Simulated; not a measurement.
# CeSb (Fm-3m): phonon-mediated transition temperature

Wanted: λ, ω_log and Tc of CeSb (Fm-3m). The cell shown first is a relaxed one, from steps not shown here.

Method: DFT PBEsol, scalar-relativistic, plane waves, PAW, the trivalent lanthanide norm-conserving with 4f in the core.

## (1) The cell after earlier relaxation steps

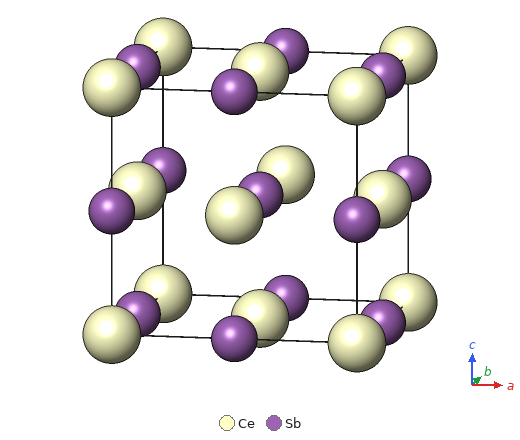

The cell as given, slightly off an axis (cerium light yellow, antimony purple). This picture shows the conventional cell, with its axes. Some periodic images of atoms are drawn too.

## (2) Electron–phonon run: q 2×2×2, k 6×6×6, scattering 8×8×8

The run that gives the couplings also evaluates McMillan's and Allen and Dynes's formulas and, where asked, the Eliashberg equations, over a range of μ*.

Input file input.yaml:

```yaml
crystal:
  lattice:
    - [0.0, 3.2028476298, 3.2028476298]
    - [3.2028476298, 0.0, 3.2028476298]
    - [3.2028476298, 3.2028476298, 0.0]
  atoms:
    - { symbol: Ce, position: [0.0, 0.0, 0.0] }
    - { symbol: Sb, position: [0.5, 0.5, 0.5] }
kpoints:
  mp_grid: { grid: [6, 6, 6] }
hamiltonian:
  xc: pbesol
  pseudopotentials:
    kind: paw
    paw: { Ce: "pseudopotentials/pbe/nc/lanthanide_3plus/Ce.nc.paw" }
scf:
  occupations: { method: methfessel_paxton, width: 0.2 }
output:
  eigenvalues: true
phonons:
  method: dfpt
  qmesh: [2, 2, 2]
  temperatures: { t_max: 1000, t_step: 50 }
  qpath:
    path:
      - [[0.0, 0.0, 0.0], [0.5, 0.0, 0.5], [0.625, 0.25, 0.625]]
      - [[0.375, 0.375, 0.75], [0.0, 0.0, 0.0], [0.5, 0.5, 0.5], [0.5, 0.25, 0.75], [0.5, 0.0, 0.5]]
    npoints: 10
  electrical_resistivity:
    mesh: [8, 8, 8]
    temperatures: [20.0, 50.0, 77.0, 100.0, 150.0, 200.0, 300.0, 400.0, 600.0, 800.0]
  superconductivity: { mesh: [8, 8, 8] }
```

On the command line:

```
dft run input.yaml --threads 4 --pin off --max-ram 10240MiB --backend cpu --events-out ev --progress --plain --runs-dir out
```

Numbers of over 12 decimals in the logs are rounded to 6 here.

The program printed:

```text
Warning: <dir> the record states the generating functional pbe (its physics header spells it `PBE`), which answers neither for hamiltonian.xc's functional nor for the pbesol family's — results may be inconsistent (PPs are generated against a specific XC)
Ce: read from a norm-conserving record beside PAW files; such a site has no one-centre terms, and under a hybrid no exact exchange with its core (scaled_semilocal), whatever hamiltonian.pseudopotentials.frozen_core_exchange says
Engine: dft, aarch64-unknown-linux-gnu
Pseudopotentials: kind: paw
Pseudopotential: Ce, nc, valence charge 11, recommended cutoff 653.07327 eV (normal), <dir>
Pseudopotential: Sb, paw, valence charge 15, recommended cutoff 420 eV (normal), Sb.paw
Functional definition: PBEsol
  exchange = pbesol_x
  correlation = pbesol_c
Crystal: 2 atoms, lattice volume = 65.711 Å³
Basis set: ecut = 653.07327 eV, 2445 PW (Γ), exchange–correlation on 80×80×80 points (8 copies of the dense FFT grid, shifted against one another)
Bands: 17, of which v1, the nominal top of the filled ones, is band 13 counted from 1 (12 counted from 0)
Symmetry: 48 space group operations
k-points: 16 of 216
Non-local potential: Ce, projectors of the file, l = 0: 2, l = 1: 2, l = 2: 2, l = 3: 1
Non-local potential: Sb, projectors of the file, l = 0: 2, l = 1: 2, l = 2: 2, l = 3: 2
PAW form: soft (Blöchl's): semilocal exchange-correlation on the pseudo side does not see the compensation charge
PAW frozen core: Sb, regenerated for the run's functional, and the local potential with it (the file was generated under x = pbe(κ = 0.804, μ = 0.219515), c = pbe(β = 0.066725))
PAW one-centre angular grid: Sb, 590 points (default); XC on 64 Gauss nodes
Initial density: superposition of atomic densities (chi_scale 0.1, normalization cell, long waves kept (reshape's long-wave potential 0.00 eV rms))
Initial wavefunctions: pseudopotential atomic-orbital guess
Functional: x = pbesol(κ = 0.804, μ = 0.123457), c = pbesol(β = 0.046)
SCF iter   1: F=—  HF=-7381.445402 eV  |F-HF|=—  |Δ(HF+E_count)|=         —  Δρ=3.10e-2  dr2=1.04e0  ethr=3.10e-3  ⟨swp⟩=5.3  Hψ=1368  notcnv=0
preconditioner: auto → none  [insulator: Δε(μ)=0.194 eV  Ē_g=5.875 eV  σ=0.200 eV  W_gap=0.54  n_scr=14 (ndim 8)  ℏωp=13.0 eV  f_vac=0.000  D(μ)=0.77/eV (n_scr^D=0)  ε∞_Penn≈5.9]
SCF iter   2: F=—  HF=-7381.112937 eV  |F-HF|=—  |Δ(HF+E_count)|=   3.32e-1  S|Δr|=    0.00e0  Δρ=1.23e-2  dr2=1.68e-1  ethr=3.10e-3  ⟨swp⟩=3.0  Hψ=712  notcnv=0
SCF iter   3: F=—  HF=-7381.075957 eV  |F-HF|=—  |Δ(HF+E_count)|=   3.70e-2  S|Δr|=    0.00e0  Δρ=5.89e-3  dr2=1.64e-2  ethr=6.47e-4  ⟨swp⟩=2.0  Hψ=385  notcnv=0
SCF iter   4: F=—  HF=-7381.078337 eV  |F-HF|=—  |Δ(HF+E_count)|=   2.38e-3  S|Δr|=    0.00e0  Δρ=7.53e-4  dr2=2.36e-4  ethr=6.29e-5  ⟨swp⟩=1.5  Hψ=423  notcnv=0
SCF iter   5: F=—  HF=-7381.078423 eV  |F-HF|=—  |Δ(HF+E_count)|=   8.62e-5  S|Δr|=    0.00e0  Δρ=1.14e-4  dr2=3.84e-6  ethr=9.07e-7  ⟨swp⟩=2.3  Hψ=457  notcnv=0
SCF iter   6: F=—  HF=-7381.078421 eV  |F-HF|=—  |Δ(HF+E_count)|=   1.45e-6  S|Δr|=    0.00e0  Δρ=2.17e-5  dr2=1.86e-7  ethr=1.48e-8  ⟨swp⟩=2.4  Hψ=491  notcnv=0
SCF iter   7: F=—  HF=-7381.078423 eV  |F-HF|=—  |Δ(HF+E_count)|=   1.72e-6  S|Δr|=    0.00e0  Δρ=1.64e-6  dr2=1.25e-9  ethr=7.15e-10  ⟨swp⟩=2.1  Hψ=364  notcnv=0
SCF iter   8: F=—  HF=-7381.078423 eV  |F-HF|=—  |Δ(HF+E_count)|=  3.13e-10  S|Δr|=    0.00e0  Δρ=3.97e-7  dr2=4.97e-11  ethr=4.81e-12  ⟨swp⟩=2.0  Hψ=450  notcnv=0
SCF iter   9: F=-7381.078423 eV  HF=-7381.078423 eV  |F-HF|=2.73e-12  |Δ(HF+E_count)|=  3.64e-12  S|Δr|=    0.00e0  Δρ=3.61e-8  dr2=8.69e-13  ethr=1.00e-12  ⟨swp⟩=6.3  Hψ=1294  notcnv=0
SCF 1 converged in 9 iterations: F = -7381.078423 eV  dr2 = 8.69e-13
  greatest PAW one-centre occupation: 0.996 electrons in one spin orbital (limit 2), on the Sb atom at site 1 (counted from 0), in its partial waves of l = 2
Initial density: read from a saved state, or passed on in memory by an earlier SCF of this step, an earlier step, the calling program or the single point that the run made first
iter 1 solved again at ethr=2.70e-7 eV; its pass at ethr=3.10e-3 eV (dr2=7.03e-5 eV) is discarded
[...]
eigensolver tolerance schedule: the retry pair's looser diagonalisation over-reported the residual by 109492.01 of it (diagonalisation noise at an unbounded share of the residual, at the tolerance the schedule requests for it); recorded, not acted on — ethr = c·dr2/N_el stays at c = 1.0e-1
preconditioner: auto → none  [insulator: Δε(μ)=0.591 eV  Ē_g=6.265 eV  σ=0.200 eV  W_gap=0.53  n_scr=14 (ndim 8)  ℏωp=13.0 eV  f_vac=0.000  D(μ)=0.73/eV (n_scr^D=0)  ε∞_Penn≈5.3]
[...]
SCF iter   6: F=-7381.078423 eV  HF=-7381.078423 eV  |F-HF|=5.46e-12  |Δ(HF+E_count)|=  3.64e-12  S|Δr|=    0.00e0  Δρ=5.17e-8  dr2=4.45e-12  ethr=1.00e-12  ⟨swp⟩=2.0  Hψ=640  notcnv=0
SCF 2 converged in 6 iterations: F = -7381.078423 eV  dr2 = 4.45e-12
phonons: the bands overlap, so this run is a metal and interpolates without the dipole-dipole term. If the crystal is really an insulator or semiconductor, its LO-TO splitting is missing
NSCF: frozen V_eff on 16 k-points
WARN: eigensolver did not converge in 2 slots of this pass, the one above among them; of largest residual over every band (k=2): 1 band(s) unlocked (lowest unlocked band 16, counted from 0; max residual 8.99e-4 eV among the unlocked bands, 8.99e-4 eV over every band); of lowest unlocked band (k=2): band 16
NSCF: frozen V_eff on 30 k-points
DFPT response loops at q = (0, 0, 0) (fractional): preconditioner auto → Kerker (q_TF=auto, 2.338 Å⁻¹) (partly filled bands, converged f_vac=0.000); β = 1.00, the filter's whole step (`scf.mixing.beta` (0.50) is not read by the response loops under this deck's `scf.mixing.preconditioner`; to damp them name `kerker` or `kerker_dos`, under which they read `scf.mixing.beta`, and type it under 1.00, their step now; both keys bind the ground state too); Broyden in place of MSR1
NSCF: frozen V_eff on 136 k-points
DFPT response loops at q = (0, 0, -0.5) (fractional): mixed as the last ones told, above
NSCF: frozen V_eff on 92 k-points
DFPT response loops at q = (0, -0.5, -0.5) (fractional): mixed as the last ones told, above
SCF iter   1: F=—  HF=-7381.445402 eV  |F-HF|=—  |Δ(HF+E_count)|=         —  Δρ=3.10e-2  dr2=1.04e0  ethr=3.10e-3  ⟨swp⟩=5.3  Hψ=1368  notcnv=0
SCF iter   2: F=—  HF=-7381.112937 eV  |F-HF|=—  |Δ(HF+E_count)|=   3.32e-1  S|Δr|=    0.00e0  Δρ=1.23e-2  dr2=1.68e-1  ethr=3.10e-3  ⟨swp⟩=3.0  Hψ=712  notcnv=0
[...]
50.00      1.8434e0              no      1.8434e0      1.8434e0      1.8434e0        2.3679e0          1.8224e0
     77.00      5.2027e0              no      5.2027e0      5.2027e0      5.2027e0        5.8035e0          5.0596e0
    100.00      8.3145e0              no      8.3145e0      8.3145e0      8.3145e0        8.8396e0          8.0498e0
    150.00      1.4741e1              no      1.4741e1      1.4741e1      1.4741e1        1.5194e1          1.4234e1
    200.00      2.0726e1              no      2.0726e1      2.0726e1      2.0726e1        2.1244e1          2.0005e1
    300.00      3.1940e1              no      3.1940e1      3.1940e1      3.1940e1        3.2800e1          3.0826e1
    400.00      4.2537e1              no      4.2537e1      4.2537e1      4.2537e1        4.3942e1          4.1034e1
    600.00      6.2904e1              no      6.2904e1      6.2904e1      6.2904e1        6.6061e1          6.0578e1
    800.00      8.3167e1              no      8.3167e1      8.3167e1      8.3167e1        8.9209e1          7.9838e1
  mean free path at 20 K (of a tensor a third of its trace): 10749 nm by what each carries, 8756 by the Fermi surface alone
  Hall coefficient in a weak field at 20 K (a third of the trace): 1.145e-9 m³/C (how far it moves between the two finest meshes is not known); by each state's relaxation time: 5.061e-10 m³/C; by a constant relaxation time: -3.681e-10 m³/C
  mean free path at 50 K (of a tensor a third of its trace): 539 nm by what each carries, 395 by the Fermi surface alone
  Hall coefficient in a weak field at 50 K (a third of the trace): 2.519e-9 m³/C (how far it moves between the two finest meshes is not known); by each state's relaxation time: 1.914e-9 m³/C; by a constant relaxation time: -3.633e-10 m³/C
  mean free path at 77 K (of a tensor a third of its trace): 181 nm by what each carries, 140 by the Fermi surface alone
  Hall coefficient in a weak field at 77 K (a third of the trace): 1.670e-9 m³/C (how far it moves between the two finest meshes is not known); by each state's relaxation time: 1.253e-9 m³/C; by a constant relaxation time: -3.265e-10 m³/C
  mean free path at 100 K (of a tensor a third of its trace): 110 nm by what each carries, 87.6 by the Fermi surface alone
  Hall coefficient in a weak field at 100 K (a third of the trace): 1.387e-9 m³/C (how far it moves between the two finest meshes is not known); by each state's relaxation time: 1.032e-9 m³/C; by a constant relaxation time: -3.026e-10 m³/C
  mean free path at 150 K (of a tensor a third of its trace): 60.3 nm by what each carries, 49.4 by the Fermi surface alone
  Hall coefficient in a weak field at 150 K (a third of the trace): 1.196e-9 m³/C (how far it moves between the two finest meshes is not known); by each state's relaxation time: 8.927e-10 m³/C; by a constant relaxation time: -2.744e-10 m³/C
  mean free path at 200 K (of a tensor a third of its trace): 42.8 nm by what each carries, 35.1 by the Fermi surface alone
  Hall coefficient in a weak field at 200 K (a third of the trace): 1.157e-9 m³/C (how far it moves between the two finest meshes is not known); by each state's relaxation time: 8.712e-10 m³/C; by a constant relaxation time: -2.634e-10 m³/C
  mean free path at 300 K (of a tensor a third of its trace): 27.9 nm by what each carries, 22.8 by the Fermi surface alone
  Hall coefficient in a weak field at 300 K (a third of the trace): 1.170e-9 m³/C (how far it moves between the two finest meshes is not known); by each state's relaxation time: 9.012e-10 m³/C; by a constant relaxation time: -2.575e-10 m³/C
  mean free path at 400 K (of a tensor a third of its trace): 21.1 nm by what each carries, 17.1 by the Fermi surface alone
  Hall coefficient in a weak field at 400 K (a third of the trace): 1.211e-9 m³/C (how far it moves between the two finest meshes is not known); by each state's relaxation time: 9.514e-10 m³/C; by a constant relaxation time: -2.575e-10 m³/C
  mean free path at 600 K (of a tensor a third of its trace): 14.3 nm by what each carries, 11.6 by the Fermi surface alone
  Hall coefficient in a weak field at 600 K (a third of the trace): 1.270e-9 m³/C (how far it moves between the two finest meshes is not known); by each state's relaxation time: 1.011e-9 m³/C; by a constant relaxation time: -2.574e-10 m³/C
  mean free path at 800 K (of a tensor a third of its trace): 10.7 nm by what each carries, 8.76 by the Fermi surface alone
  Hall coefficient in a weak field at 800 K (a third of the trace): 1.267e-9 m³/C (how far it moves between the two finest meshes is not known); by each state's relaxation time: 9.961e-10 m³/C; by a constant relaxation time: -2.462e-10 m³/C
  the resistivity times a path that all electrons share, by the Fermi surface of the deck's mesh alone (a third of the trace): 7.284e-15 Ω·m²
  not converged in the mesh (λ; λ_tr; the resistivity at 20 K by 68.14 %; the resistivity at 50 K by 185.02 %; the resistivity at 77 K by 184.00 %; the resistivity at 100 K by 175.96 %; the resistivity at 150 K by 153.33 %; the resistivity at 200 K by 129.16 %; the resistivity at 300 K by 97.25 %; the resistivity at 400 K by 79.25 %; the resistivity at 600 K by 64.25 %; the resistivity at 800 K by 55.69 %): between n [...]
  vibrations of 8 cells: unjudged by the run; compare a larger repeat
  the changes of the potential over all sites missed a rigid shift's by 0.00 % (the site terms' by 0.01 %)
  at the force constants' own smearing the fine mesh and the k-points of their solves give squared frequencies that differ by 13.9 % of the larger at the most, at (0, -0.5, -0.5)
--- Superconductivity: potentials and phonons of a 2×2×2 supercell ---
           mesh         λ    ħω_log (meV)  μ* declared at (meV)
          8×8×8    0.1165          14.018               15.389
          4×4×4    0.1918          14.702               15.437
  λ by the species' shares of the modes' patterns: Ce 0.0560, Sb 0.0604
  with the Fermi level up to 19.2 meV (the hardest mode) off, states and modes as they are: density of states 0.1587 to 0.1619 /eV of one spin and cell, λ 0.1127 to 0.1181
  transition temperature on the deck's mesh (K), isotropic and anisotropic, restricted to the Fermi surface (FSR) and over the full bandwidth (FBW), and the last with the density of states resolved in a narrower window:
        μ*   McMillan   Allen–Dynes      iso. FSR      iso. FBW    aniso. FSR    aniso. FBW  narrow window
      0.08      0.000         0.000    none_found    none_found    none_found    none_found     none_found
      0.10      0.000         0.000    none_found    none_found    none_found    none_found     none_found
      0.12          -             -    none_found    none_found    none_found    none_found     none_found
      0.13          -             -    none_found    none_found    none_found    none_found     none_found
      0.14          -             -    none_found    none_found    none_found    none_found     none_found
      0.16          -             -    none_found    none_found    none_found    none_found     none_found
      0.20          -             -    none_found    none_found    none_found    none_found     none_found
  none_found: no transition down to 0.1 K
  isotope coefficients −∂ln Tc/∂ln M under μ* = 0.13, the force constants as they are, of the isotropic transitions restricted to the Fermi surface and over the full bandwidth: Ce - and -, Sb - and -
  not converged in the mesh (λ): between neighbouring meshes, the two finest first, λ moves by 64.73 % and the anisotropic transition temperature over the full bandwidth at μ* = 0.13 by nothing (neither mesh has one); converged means that the two finest part by at most 2.00 % and 5.00 %
  vibrations of 8 cells: unjudged by the run; compare a larger repeat
  the changes of the potential over all sites missed a rigid shift's by 0.00 % (the site terms' by 0.01 %)
  at the force constants' own smearing the fine mesh and the k-points of their solves give squared frequencies that differ by 13.9 % of the larger at the most, at (0, -0.5, -0.5)
[key lines of the parts left out:]
SCF converged after 9 iterations
Free energy (F): -7381.078423 eV
Fermi energy:    9.929397 eV
```

It took 48 s on 4 threads of Arm Neoverse V2, shared host; peak memory 1.3 GiB; 3 min of CPU time.

The files freeze the 4f shell of Ce into the core, so its moment is left out.

This step gave:

```yaml
volume_per_atom: 32.86 Å³
metallic_on_mesh: yes
gap_on_the_k_mesh: 0 eV
zero_point_energy: 0.03988 eV/cell
share_of_imaginary_modes_in_the_plain_interpolation_between_solved_wavevectors: 0
highest_frequency_solved_or_plainly_interpolated: 144.5 cm⁻¹
debye_temperature_second_moment: 206 K
resistivity_at_300_k: 31.94 μΩ cm
coupling_constant_lambda: 0.1165
density_of_states_at_the_fermi_level: 0.1615 states/eV a spin and cell
log_mean_phonon_energy_omega_log: 14.02 meV
transport_coupling_constant_lambda_tr: 0.1209, 0.1209, 0.1209 (xx, yy, zz)
drude_plasma_energy: 2.06, 2.06, 2.06 eV (xx, yy, zz)
resistivity_times_mean_free_path: 72.84, 72.84, 72.84 × 10⁻¹⁶ Ω m² (xx, yy, zz)
second_moment_phonon_energy_omega: 15.39 meV
coupling_lambda_by_branch: 0.00823, 0.0119, 0.0115, 0.0244, 0.0266, 0.0338 (branches by rank of frequency)
```

An empty cell: under 1 mK by a formula, or no transition down to the floor of the Eliashberg search. Transition temperatures:

```
  μ*  McMillan Tc (K)  Allen–Dynes Tc (K)
0.08                -                   -
 0.1                -                   -
0.12                -                   -
0.13                -                   -
0.14                -                   -
0.16                -                   -
 0.2                -                   -
```

[end of part 1 of 2]

[Logs are printed without paths, hosts, clocks, repeated set-up lines and the standing remarks that a program may print on its own settings, such as how far it seeks lower states.]

[Hosts, paths, dates, database ids (printed as entryN), source tags and the programs' standing remarks are cut or masked in the printed files.]
